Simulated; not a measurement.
# Simulated STM of W(100)-(3x1)-O, bridge site

Aim: Tersoff-Hamann images and vacuum spectra of W(100)-(3x1)-O, bridge site.

Program: an electronic-structure code. Level of theory: plane-wave DFT, PBE, built-in PAW, in the first sound run; inputs show where later runs differ. Results are calculated unless marked as measured.

### Step 1. Set-up

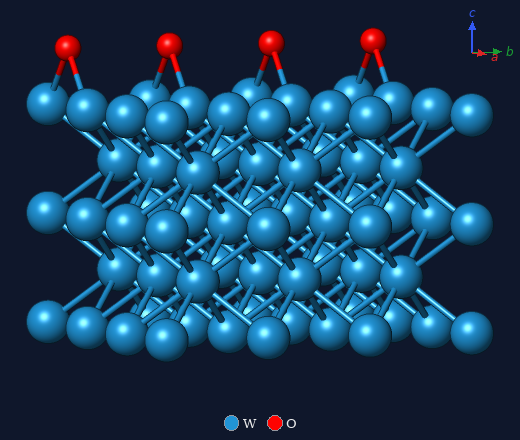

The starting structure, seen from the side, with the c axis up (tungsten blue, oxygen red). 1×3×1 cells are drawn. Some periodic images of atoms are drawn too.

The cell holds 16 atoms: 15 W and 1 O. Its edges and angles: a = 9.480 Å, b = 3.160 Å, c = 25.026 Å, α = 90.0°, β = 90.0°, γ = 90.0°. Vacuum lies along c.

### Step 2. Relaxation

The structure is relaxed first, because levels and dipoles at a surface follow the positions of the outer atoms.

Contents of input.yaml:

```yaml
crystal:
  lattice:
    - [9.48, 0.0, 0.0]
    - [0.0, 3.16, 0.0]
    - [0.0, 0.0, 25.0258534521]
  atoms:
    - { symbol: W, position: [0.0, 0.0, 0.3396487563] }
    - { symbol: W, position: [0.33333333, 0.0, 0.3396487563] }
    - { symbol: W, position: [0.66666667, 0.0, 0.3396487563] }
    - { symbol: W, position: [0.16666667, 0.5, 0.4027834663] }
    - { symbol: W, position: [0.5, 0.5, 0.4027834663] }
    - { symbol: W, position: [0.83333333, 0.5, 0.4027834663] }
    - { symbol: W, position: [0.0, 0.0, 0.4659181763] }
    - { symbol: W, position: [0.33333333, 0.0, 0.4659181763] }
    - { symbol: W, position: [0.66666667, 0.0, 0.4659181763] }
    - { symbol: W, position: [0.16666667, 0.5, 0.5290528863] }
    - { symbol: W, position: [0.5, 0.5, 0.5290528863] }
    - { symbol: W, position: [0.83333333, 0.5, 0.5290528863] }
    - { symbol: W, position: [0.0, 0.0, 0.5921875963] }
    - { symbol: W, position: [0.33333333, 0.0, 0.5921875963] }
    - { symbol: W, position: [0.66666667, 0.0, 0.5921875963] }
    - { symbol: O, position: [0.1666666667, 0.0, 0.6603512437] }
kpoints:
  mp_grid: { grid: [3, 9, 1] }
hamiltonian:
  xc: pbe
scf:
  occupations: { method: fermi_dirac, width: 0.1 }
  convergence: { dr2_threshold: 1.0e-08 }
efield:
  axis: 3
  dipole_correction: true
  ramp_position: 0.97
  ramp_width: 0.06
relax:
  f_tol: 0.015
  max_steps: 90
  constraints: [{ sites: [0, 1, 2, 3, 4, 5] }]
output:
  write_potential: true
  write_density: true
  volumetric_format: npy
```

Launch:

```bash
dft run input.yaml --threads 4 --pin off --max-ram 6144MiB --backend cpu --events-out ev --progress --plain --runs-dir out
```

Numbers of over 12 decimals in the logs are rounded to 6 here.

What it wrote:

```text
Engine: dft, aarch64-unknown-linux-gnu
Pseudopotentials: kind: paw
Pseudopotential: W, paw, valence charge 14, recommended cutoff 420 eV (normal), W.paw
Pseudopotential: O, paw, valence charge 6, recommended cutoff 420 eV (normal), O.paw
Functional definition: PBE
  parameter kappa = 0.804
  parameter beta = 0.066725
  exchange = pbe_x(kappa = kappa, mu = beta*pi^2/3)
  correlation = pbe_c(beta = beta)
Crystal: 16 atoms, lattice volume = 749.694 Å³
Basis set: ecut = 420 eV, 14703 PW (Γ), exchange–correlation on 128×48×360 points (8 copies of the dense FFT grid, shifted against one another)
Bands: 130, of which v1, the nominal top of the filled ones, is band 108 counted from 1 (107 counted from 0)
Symmetry: 4 space group operations
Space group: Pmm2 (ITA 25), of the structure as read, at distance tolerance 9.1e-5 Å
k-points: 10 of 27
Non-local potential: W, projectors of the file, l = 0: 3, l = 1: 2, l = 2: 2, l = 3: 1
Non-local potential: O, projectors of the file, l = 0: 2, l = 1: 2, l = 2: 1
PAW form: soft (Blöchl's): semilocal exchange-correlation on the pseudo side does not see the compensation charge
PAW one-centre angular grid: W, 590 points (default); XC on 64 Gauss nodes
PAW one-centre angular grid: O, 110 points (default); XC on 64 Gauss nodes
Initial density: superposition of atomic densities (neutral atoms: chi_scale 0, normalization atom), corrected by the library's trained network
Initial wavefunctions: pseudopotential atomic-orbital guess
Functional: x = pbe(κ = 0.804, μ = 0.219515), c = pbe(β = 0.066725)
SCF iter   1: F=—  HF=-156324.530497 eV  |F-HF|=—  |Δ(HF+E_count)|=         —  Δρ=7.26e-3  dr2=4.53e0  ethr=1.77e-3  p=-0.231 e·Å  D=-5.58e-2 V/Å  ΔV_dip=1.40 eV  dr2_dipole=1.64e0  V_vac-E_F(+/−)=5.78/4.38 eV  ⟨swp⟩=9.9  Hψ=6526  notcnv=0
efield: sawtooth ramp at fractional position 0.9700 (set: `efield.ramp_position`, or a place that a band, a saddle search or an elastic batch's reference lends), width 0.0600; the density the first Hamiltonian is built on has a dipole p = -0.231 e·Å; the dipole correction subtracts the counter field D = -5.58e-2 V/Å, which shifts the + side's vacuum level by +1.40 eV against the − side's; the planar-averaged density in the ramp window peaks in size at 2.4e-5 e/Å³
preconditioner: auto → LDOS  [metal: Δε(μ)=0.004 eV  Ē_g=4.587 eV  σ=0.100 eV  W_gap=0.01  n_scr=128 (ndim 8)  ℏωp=13.3 eV  f_vac=0.582  D(μ)=17.26/eV (n_scr^D=84)  β→1.0]
SCF iter   2: F=—  HF=-156324.448318 eV  |F-HF|=—  |Δ(HF+E_count)|=   8.22e-2  Δρ=4.79e-3  dr2=4.42e-1  ethr=1.77e-3  p=-0.233 e·Å  D=-5.63e-2 V/Å  ΔV_dip=1.41 eV  dr2_dipole=1.96e-2  V_vac-E_F(+/−)=5.67/4.26 eV  ⟨swp⟩=2.2  Hψ=1792  notcnv=0
SCF iter   3: F=—  HF=-156324.414862 eV  |F-HF|=—  |Δ(HF+E_count)|=   3.35e-2  Δρ=1.74e-3  dr2=7.10e-2  ethr=2.05e-4  p=-0.235 e·Å  D=-5.68e-2 V/Å  ΔV_dip=1.42 eV  dr2_dipole=5.24e-3  V_vac-E_F(+/−)=5.69/4.27 eV  ⟨swp⟩=2.5  Hψ=1970  notcnv=0
SCF iter   4: F=—  HF=-156324.409554 eV  |F-HF|=—  |Δ(HF+E_count)|=   5.31e-3  Δρ=3.08e-4  dr2=2.09e-3  ethr=3.29e-5  p=-0.234 e·Å  D=-5.65e-2 V/Å  ΔV_dip=1.41 eV  dr2_dipole=4.51e-4  V_vac-E_F(+/−)=5.67/4.26 eV  ⟨swp⟩=1.9  Hψ=1693  notcnv=0
SCF iter   5: F=—  HF=-156324.409890 eV  |F-HF|=—  |Δ(HF+E_count)|=   3.36e-4  Δρ=1.26e-4  dr2=1.72e-4  ethr=9.67e-7  p=-0.234 e·Å  D=-5.64e-2 V/Å  ΔV_dip=1.41 eV  dr2_dipole=3.02e-6  V_vac-E_F(+/−)=5.66/4.25 eV  ⟨swp⟩=2.8  Hψ=1989  notcnv=0
SCF iter   6: F=—  HF=-156324.410016 eV  |F-HF|=—  |Δ(HF+E_count)|=   1.26e-4  Δρ=3.97e-5  dr2=2.65e-5  ethr=7.94e-8  p=-0.233 e·Å  D=-5.62e-2 V/Å  ΔV_dip=1.41 eV  dr2_dipole=5.55e-6  V_vac-E_F(+/−)=5.65/4.25 eV  ⟨swp⟩=2.0  Hψ=1792  notcnv=0
SCF iter   7: F=—  HF=-156324.410002 eV  |F-HF|=—  |Δ(HF+E_count)|=   1.40e-5  Δρ=1.34e-5  dr2=3.04e-6  ethr=1.23e-8  p=-0.233 e·Å  D=-5.61e-2 V/Å  ΔV_dip=1.40 eV  dr2_dipole=2.60e-7  V_vac-E_F(+/−)=5.65/4.25 eV  ⟨swp⟩=2.6  Hψ=1958  notcnv=0
SCF iter   8: F=—  HF=-156324.410407 eV  |F-HF|=—  |Δ(HF+E_count)|=   4.06e-4  Δρ=4.94e-6  dr2=4.19e-7  ethr=1.41e-9  p=-0.232 e·Å  D=-5.61e-2 V/Å  ΔV_dip=1.40 eV  dr2_dipole=3.74e-8  V_vac-E_F(+/−)=5.65/4.25 eV  ⟨swp⟩=3.4  Hψ=2578  notcnv=0
SCF iter   9: F=—  HF=-156324.410407 eV  |F-HF|=—  |Δ(HF+E_count)|=   2.90e-7  Δρ=1.77e-6  dr2=5.67e-8  ethr=1.94e-10  p=-0.232 e·Å  D=-5.61e-2 V/Å  ΔV_dip=1.40 eV  dr2_dipole=2.69e-9  V_vac-E_F(+/−)=5.65/4.25 eV  ⟨swp⟩=2.5  Hψ=2133  notcnv=0
SCF iter  10: F=—  HF=-156324.410408 eV  |F-HF|=—  |Δ(HF+E_count)|=   8.31e-8  Δρ=6.53e-7  dr2=1.11e-8  ethr=4.63e-12  p=-0.232 e·Å  D=-5.61e-2 V/Å  ΔV_dip=1.40 eV  dr2_dipole=4.13e-10  V_vac-E_F(+/−)=5.65/4.25 eV  ⟨swp⟩=11.9  Hψ=10179  notcnv=0
SCF iter  11: F=-156324.410408 eV  HF=-156324.410408 eV  |F-HF|=4.02e-9  |Δ(HF+E_count)|=   1.02e-8  Δρ=2.44e-7  dr2=1.75e-9  ethr=4.63e-12  p=-0.232 e·Å  D=-5.61e-2 V/Å  ΔV_dip=1.40 eV  dr2_dipole=1.62e-10  V_vac-E_F(+/−)=5.65/4.25 eV  ⟨swp⟩=10.7  Hψ=9167  notcnv=0
SCF 1 converged in 11 iterations: F = -156324.410408 eV  dr2 = 1.75e-9
  greatest PAW one-centre occupation: 1.000 electrons in one spin orbital (limit 2), on the W atom at site 13 (counted from 0), in its partial waves of l = 0
relax step   1: F+E_penalty+E_count = -156324.41040755 eV  Δ(F+E_penalty+E_count) = +0.000e0 eV  max|allowed force component| = 4.844e0 eV/Å  Δτ_max = 0.0000 Å  (11 SCF iters, accepted)
Initial density: handed on by an earlier stage of this run
Initial wavefunctions: those handed on with the density
iter 1 solved again at ethr=2.30e-4 eV; its pass at ethr=3.10e-3 eV (dr2=4.97e-1 eV) is discarded
SCF iter   1: F=—  HF=-156326.151727 eV  |F-HF|=—  |Δ(HF+E_count)|=         —  Δρ=7.36e-3  dr2=4.96e-1  ethr=2.30e-4  p=-0.232 e·Å  D=-5.61e-2 V/Å  ΔV_dip=1.40 eV  dr2_dipole=3.29e-2  V_vac-E_F(+/−)=5.63/4.22 eV  ⟨swp⟩=2.0  Hψ=4993  notcnv=0
efield: sawtooth ramp at fractional position 0.9700 (set: `efield.ramp_position`, or a place that a band, a saddle search or an elastic batch's reference lends), width 0.0600; the density the first Hamiltonian is built on has a dipole p = -0.232 e·Å; the dipole correction subtracts the counter field D = -5.61e-2 V/Å, which shifts the + side's vacuum level by +1.40 eV against the − side's; the planar-averaged density in the ramp window peaks in size at 2.5e-6 e/Å³
preconditioner: auto → LDOS  [metal: Δε(μ)=0.017 eV  Ē_g=4.693 eV  σ=0.100 eV  W_gap=0.04  n_scr=128 (ndim 8)  ℏωp=13.3 eV  f_vac=0.584  D(μ)=16.52/eV (n_scr^D=70)  β→1.0]
[...]
SCF 3 converged in 10 iterations: F = -156326.216639 eV  dr2 = 6.81e-9
  greatest PAW one-centre occupation: 1.000 electrons in one spin orbital (limit 2), on the W atom at site 3 (counted from 0), in its partial waves of l = 0
relax step   3: F+E_penalty+E_count = -156326.21663905 eV  Δ(F+E_penalty+E_count) = -1.859e-1 eV  max|allowed force component| = 2.557e0 eV/Å  Δτ_max = 0.1944 Å  (10 SCF iters, accepted)
[...]
relax step   4: F+E_penalty+E_count = -156326.36045345 eV  Δ(F+E_penalty+E_count) = -1.438e-1 eV  max|allowed force component| = 5.945e-1 eV/Å  Δτ_max = 0.1684 Å  (10 SCF iters, accepted)
[...]
relax step   5: F+E_penalty+E_count = -156326.42827116 eV  Δ(F+E_penalty+E_count) = -6.782e-2 eV  max|allowed force component| = 4.153e-2 eV/Å  Δτ_max = 0.1087 Å  (10 SCF iters, accepted)
SCF iter   1: F=—  HF=-156326.428049 eV  |F-HF|=—  |Δ(HF+E_count)|=         —  Δρ=1.52e-4  dr2=1.30e-3  ethr=9.10e-7  p=-0.052 e·Å  D=-1.24e-2 V/Å  ΔV_dip=0.31 eV  dr2_dipole=3.72e-4  V_vac-E_F(+/−)=4.56/4.25 eV  ⟨swp⟩=2.1  Hψ=2121  notcnv=0
efield: sawtooth ramp at fractional position 0.9700 (set: `efield.ramp_position`, or a place that a band, a saddle search or an elastic batch's reference lends), width 0.0600; the density the first Hamiltonian is built on has a dipole p = -0.052 e·Å; the dipole correction subtracts the counter field D = -1.24e-2 V/Å, which shifts the + side's vacuum level by +0.31 eV against the − side's; the planar-averaged density in the ramp window peaks in size at 1.5e-6 e/Å³
preconditioner: auto → LDOS  [metal: Δε(μ)=0.026 eV  Ē_g=4.829 eV  σ=0.100 eV  W_gap=0.06  n_scr=128 (ndim 8)  ℏωp=13.3 eV  f_vac=0.587  D(μ)=16.81/eV (n_scr^D=84)  β→1.0]
SCF iter   2: F=—  HF=-156326.428009 eV  |F-HF|=—  |Δ(HF+E_count)|=   4.02e-5  Δρ=5.61e-5  dr2=5.65e-5  ethr=6.02e-7  p=-0.051 e·Å  D=-1.23e-2 V/Å  ΔV_dip=0.31 eV  dr2_dipole=3.48e-7  V_vac-E_F(+/−)=4.56/4.25 eV  ⟨swp⟩=2.0  Hψ=1569  notcnv=0
SCF iter   3: F=—  HF=-156326.427990 eV  |F-HF|=—  |Δ(HF+E_count)|=   1.91e-5  Δρ=2.83e-5  dr2=2.32e-5  ethr=2.61e-8  p=-0.051 e·Å  D=-1.23e-2 V/Å  ΔV_dip=0.31 eV  dr2_dipole=7.88e-7  V_vac-E_F(+/−)=4.56/4.25 eV  ⟨swp⟩=3.0  Hψ=2593  notcnv=0
SCF iter   4: F=—  HF=-156326.427986 eV  |F-HF|=—  |Δ(HF+E_count)|=   3.63e-6  Δρ=1.30e-5  dr2=4.09e-6  ethr=1.07e-8  p=-0.051 e·Å  D=-1.23e-2 V/Å  ΔV_dip=0.31 eV  dr2_dipole=2.13e-7  V_vac-E_F(+/−)=4.56/4.25 eV  ⟨swp⟩=2.0  Hψ=1657  notcnv=0
SCF iter   5: F=—  HF=-156326.428382 eV  |F-HF|=—  |Δ(HF+E_count)|=   3.96e-4  Δρ=2.69e-6  dr2=1.82e-7  ethr=1.89e-9  p=-0.051 e·Å  D=-1.23e-2 V/Å  ΔV_dip=0.31 eV  dr2_dipole=8.90e-9  V_vac-E_F(+/−)=4.56/4.25 eV  ⟨swp⟩=2.0  Hψ=1820  notcnv=0
SCF iter   6: F=—  HF=-156326.428383 eV  |F-HF|=—  |Δ(HF+E_count)|=   1.00e-7  Δρ=9.98e-7  dr2=2.97e-8  ethr=8.45e-11  p=-0.051 e·Å  D=-1.23e-2 V/Å  ΔV_dip=0.31 eV  dr2_dipole=3.73e-10  V_vac-E_F(+/−)=4.56/4.25 eV  ⟨swp⟩=2.5  Hψ=2071  notcnv=0
SCF iter   7: F=-156326.428383 eV  HF=-156326.428383 eV  |F-HF|=4.80e-9  |Δ(HF+E_count)|=   1.63e-8  Δρ=3.10e-7  dr2=1.90e-9  ethr=4.63e-12  p=-0.051 e·Å  D=-1.23e-2 V/Å  ΔV_dip=0.31 eV  dr2_dipole=2.37e-12  V_vac-E_F(+/−)=4.56/4.25 eV  ⟨swp⟩=10.6  Hψ=9587  notcnv=0
SCF 6 converged in 7 iterations: F = -156326.428383 eV  dr2 = 1.90e-9
relax step   6: F+E_penalty+E_count = -156326.42838254 eV  Δ(F+E_penalty+E_count) = -1.114e-4 eV  max|allowed force component| = 8.330e-3 eV/Å  Δτ_max = 0.0031 Å  (7 SCF iters, accepted)
NSCF: frozen V_eff on 10 k-points
the band table was solved once a step of the walk had ended and its energy, with any forces and stress, was formed, with the checks that follow a solve (5680 applications of the Hamiltonian). They found nothing against the state; the energy, forces and stress were not computed again (output.eigenvalues in the input reference)
SCF converged after 7 iterations
Free energy (F): -156326.428383 eV
Harris-Foulkes:  -156326.428383 eV  (|F-HF|=4.80e-9)
Internal energy: -156325.887404 eV  (E = F + TS)
E sigma→0 (E₀):  -156326.157893 eV
Entropy (-TS):   -0.540978 eV (-33.811 meV/atom)
Fermi energy:    4.360329 eV
Dipole field:    D = -0.012292 V/Å  (p = -0.050928 e·Å, saw-weighted, corrected)
Work function:   Φ+ = 4.5583 eV   Φ− = 4.2507 eV
Levels:          The Fermi level and band energies are counted from a zero that moves with the ramp; work functions are not
--- Per-component energies (eV) ---
  E_band       = -5040.812420
  E_kinetic    = 6892.465282
  E_local      = -277465.990691  (includes V_loc(G=0)·N_el)
  E_nonlocal   = 68.975994
  E_hartree    = 135512.082149
  E_xc         = -4056.857331
  E_vxc        = -3648.158159  (∫ρ·V_xc dr)
  E_paw        = -128595.949600  (= ΣΔE_a)
  E_vpaw       = -1910.342156  (= ΣTr[D̂ρ^β])
  E_aug_tail   = 0.001488  (compensation charges beyond the density's cutoff)
  E_efield     = 0.000313  (sawtooth field / dipole correction)
  E_vefield    = -1.926065  (∫n·V_field dr)
  E_ewald      = 111319.384992
  E_smearing   = -0.540978  (= −TS)
  E_closure    = 0.000000  (closes the sum)
  Σ components = -156326.428383   (vs F -156326.428383, Δ=0.00e0)
--- Forces (eV/Å), atoms counted from 1 ---
  atom   1  W      0.03403488     0.00000000     1.29334023
  atom   2  W     -0.03403488     0.00000000     1.29334023
  atom   3  W      0.00000000     0.00000000     1.28612372
  atom   4  W      0.00000000     0.00000000    -1.45682717
  atom   5  W      0.17255170     0.00000000    -1.20684337
  atom   6  W     -0.17255170     0.00000000    -1.20684337
  atom   7  W      0.00086088     0.00000000     0.00195271
  atom   8  W     -0.00086088     0.00000000     0.00195271
  atom   9  W      0.00000000     0.00000000    -0.00036695
  atom  10  W      0.00000000     0.00000000    -0.00475555
  atom  11  W     -0.00236276     0.00000000    -0.00116564
  atom  12  W      0.00236276     0.00000000    -0.00116564
  atom  13  W     -0.00113709     0.00000000    -0.00340740
  atom  14  W      0.00113709     0.00000000    -0.00340740
  atom  15  W      0.00000000     0.00000000    -0.00022738
  atom  16  O      0.00000000     0.00000000     0.00833041
  max |Σ_I F_I| component: 3.01e-5 eV/Å
--- Band table (eV; the first three rows and the last of 10) ---
  k-point 0: bands = [... 104 lower, 3.7997, 3.8016, 4.0496, 4.0962, 4.4477, 4.4721, 4.5388, 4.5468, ... 18 higher]
  k-point 1: bands = [... 104 lower, 3.8215, 3.8906, 4.0103, 4.0340, 4.2798, 4.3368, 4.3677, 4.4969, ... 18 higher]
  k-point 2: bands = [... 104 lower, 3.7675, 3.8841, 4.1350, 4.1860, 4.2617, 4.2915, 4.3655, 4.3958, ... 18 higher]
  k-point 9: bands = [... 104 lower, 4.0977, 4.3672, 4.5863, 4.7049, 4.7984, 4.8480, 5.2288, 5.5993, ... 18 higher]
--- Relaxed structure (6 steps of the walk, 6 accepted, 0 SCFs on fresh bases) ---
  F+E_penalty+E_count = -156326.42838254 eV   max|allowed force component| = 8.330e-3 eV/Å
  atoms:
    - { symbol: W, position: [1.6666666657894067e-9, 0.0, 0.339649] }
    - { symbol: W, position: [0.333333, 0.0, 0.339649] }
    - { symbol: W, position: [0.666667, 0.0, 0.339649] }
    - { symbol: W, position: [0.166667, 0.500000, 0.402783] }
    - { symbol: W, position: [0.500000, 0.500000, 0.402783] }
    - { symbol: W, position: [0.833333, 0.500000, 0.402783] }
    - { symbol: W, position: [-0.00223118, 0.0, 0.465768] }
    - { symbol: W, position: [0.335565, 0.0, 0.465768] }
    - { symbol: W, position: [0.666667, 0.0, 0.466205] }
    - { symbol: W, position: [0.166667, 0.500000, 0.527968] }
    - { symbol: W, position: [0.499943, 0.500000, 0.532186] }
    - { symbol: W, position: [0.833391, 0.500000, 0.532186] }
    - { symbol: W, position: [0.015523, 0.0, 0.592544] }
    - { symbol: W, position: [0.317810, 0.0, 0.592544] }
    - { symbol: W, position: [0.666667, 0.0, 0.588229] }
    - { symbol: O, position: [0.166667, 0.0, 0.644536] }
```

Run time: 3 min. Hardware: 4 threads of Arm Neoverse V2, shared host; peak memory 2.3 GiB; 12 min of CPU time.

Relaxation path:

```
step  energy less that of the first step (eV)  largest force component (eV/Å)
   1                                   0.0000                          4.8435
   2                                  -1.6203                          3.0547
   3                                  -1.8062                          2.5574
   4                                  -1.9500                          0.5945
   5                                  -2.0179                          0.0415
   6                                  -2.0180                          0.0083
```

Forces are held to the 4 operations that the run works with; a distortion that breaks them can't arise in this run.

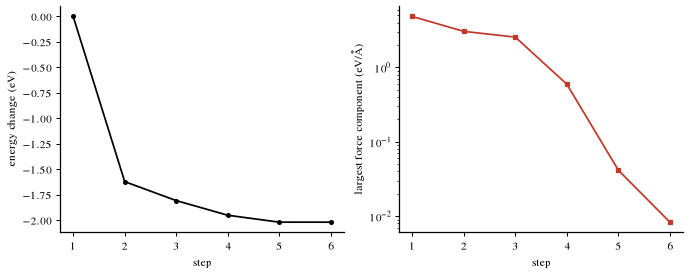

Energy and largest force along the relaxation.

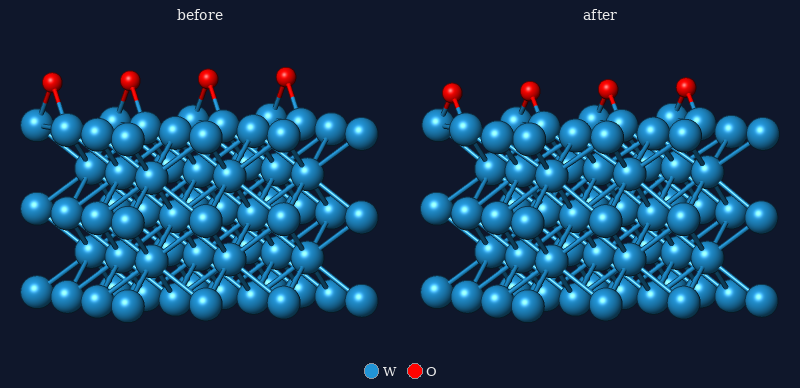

The structure before and after the relaxation, drawn at the same scale.

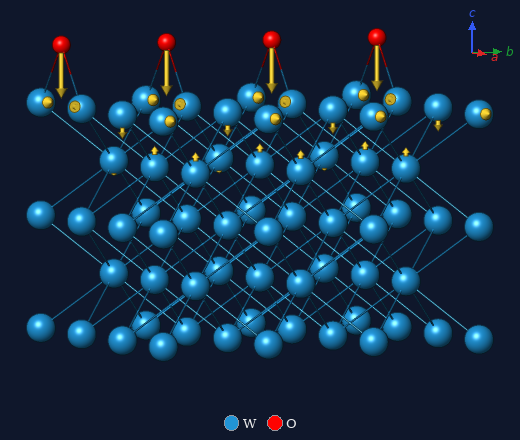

Displacements in the relaxation, exaggerated; the longest in the cell stands for 0.40 Å. 1×3×1 cells are drawn. Some periodic images of atoms are drawn too.

The atoms that moved most (Å):

```
atom      dx     dy      dz  length
 O16   0.000  0.000  -0.396   0.396
 W13   0.147  0.000   0.009   0.147
 W14  -0.147  0.000   0.009   0.147
 W15   0.000  0.000  -0.099   0.099
 W12   0.001  0.000   0.078   0.078
 W11  -0.001  0.000   0.078   0.078
 W10   0.000  0.000  -0.027   0.027
  W8   0.021  0.000  -0.004   0.021
```

Numbers from this step:

```yaml
energy_at_zero_smearing: -156326.1579 eV
work_function_upper_face: 4.558 eV
work_function_lower_face: 4.251 eV
dipole_along_the_normal: -0.05093 e·Å
step_between_the_vacuum_levels: 0.3076 eV
```

The relaxation took 6 steps and lowered the energy by 2.0 eV; the largest force on the free atoms ends at 0.0083 eV/Å.

The work function of the upper face is 4.56 eV.

(Continued in part 2 of 3.)

[Logs are printed without paths, hosts, clocks, repeated set-up lines and the standing remarks that a program may print on its own settings, such as how far it seeks lower states.]

[Hosts, paths, dates, database ids (printed as entryN), source tags and the programs' standing remarks are cut or masked in the printed files.]
